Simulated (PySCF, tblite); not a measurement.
**C2H9B3FN: geometry, infrared bands and NMR shifts**

What infrared bands and NMR shifts should C2H9B3FN (`BCN(B)CBF`) show?

The runs use tblite 0.8.0 and PySCF 2.14.0, with density-fitted response routines of our own; the level of theory stands in each step. All values are computed, except where a source is named. Atoms count from 0, in the outputs and in this text.

### Step 1. Starting geometry

16 atoms, charge 0, multiplicity 1; geometry from: force field or distance geometry start.

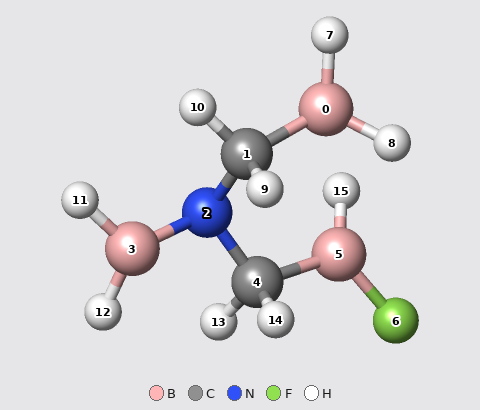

The starting geometry (boron pink, carbon grey, nitrogen blue, fluorine green, hydrogen white), atoms numbered.

### Step 2. Optimising the geometry with GFN2-xTB

Job settings and geometry (Å):

```
{"job": {"kind": "relax", "xc": "GFN2-xTB", "basis": "xTB"}, "charge": 0, "multiplicity": 1}
B     -0.968800     1.752000     0.116700
C     -1.213200     0.221800     0.299500
N     -0.167400    -0.647800    -0.154000
B     -0.611200    -2.076100     0.121400
C      1.113400    -0.481500     0.477700
B      1.716500     0.976900     0.284300
F      2.996200     1.260600     0.933900
H     -1.918500     2.376400    -0.285700
H     -0.326100     2.345700     0.928400
H     -1.370300     0.012200     1.401600
H     -2.152700    -0.100800    -0.226400
H     -1.635800    -2.438100    -0.393400
H      0.229800    -2.924100     0.112500
H      1.838400    -1.212800     0.007400
H      1.019900    -0.698200     1.558400
H      1.442100     1.642800    -0.658800
```

Command:

```sh
$ OMP_NUM_THREADS=1 python probes_run.py task.json out
```

One launch serves the whole session: the jobs run in the order shown.

**Question.** This job is followed by: GFN2-xTB harmonic vibrations, gas phase; GIAO PBE0/pcSseg-1 NMR shielding, non-relativistic, gas phase. What will the session give for the following? strongest single infrared mode (GFN2-xTB); zero-point energy (GFN2-xTB); 13C shifts against TMS (PBE0/pcSseg-1); 1H shifts against TMS (PBE0/pcSseg-1, means over atoms taken as alike); 11B shifts against BF3·OEt2 (PBE0/pcSseg-1); 15N shifts against NH3 (PBE0/pcSseg-1); 19F shifts against CFCl3 (PBE0/pcSseg-1); surface potential, least and greatest.

As calculated:

| quantity | value |
| --- | --- |
| strongest single infrared mode (GFN2-xTB) | 1239 cm⁻¹, 216 km/mol |
| zero-point energy (GFN2-xTB) | 73.1 kcal/mol |
| 13C shifts against TMS (PBE0/pcSseg-1) | 69.7, 56.2 ppm |
| 1H shifts against TMS (PBE0/pcSseg-1, means over atoms taken as alike) | 7.87, 5.77, 4.64, 4.20, 3.08 ppm |
| 11B shifts against BF3·OEt2 (PBE0/pcSseg-1) | 87.8, 55.1, 35.7 ppm |
| 15N shifts against NH3 (PBE0/pcSseg-1) | 149.6 ppm |
| 19F shifts against CFCl3 (PBE0/pcSseg-1) | -17.5 ppm |
| surface potential, least and greatest | -0.70 V and 1.89 V |

Over 114 steps the energy fell by 2.123 eV; of the close pairs, N2–B3 changed most, 1.521 to 1.375 Å. All 42 modes are real, so the xTB geometry is a minimum. The strongest single mode, at 1239 cm⁻¹, is spread over several atoms, B5, H14, F6 among them. GFN2-xTB is a fitted tight-binding method: band positions and strengths are rough. Its intensities can rank the bands wrongly. At PBE0/pcSseg-1: Shielding is most anisotropic at F6 (span 464 ppm, paramagnetic term -275 ppm). By nearest atom (PBE0/pcSseg-1), the HOMO sits on N2 44 %; B3 14 % and the LUMO on B0 52 %; H7, H8 about 15 % each.

Wall time with 16 atoms in the input: PBE0/pcSseg-1 NMR shielding in PySCF, 43 s, on one thread of Arm Neoverse N1. Time covers all that its run computed. The hosts were shared with other jobs.
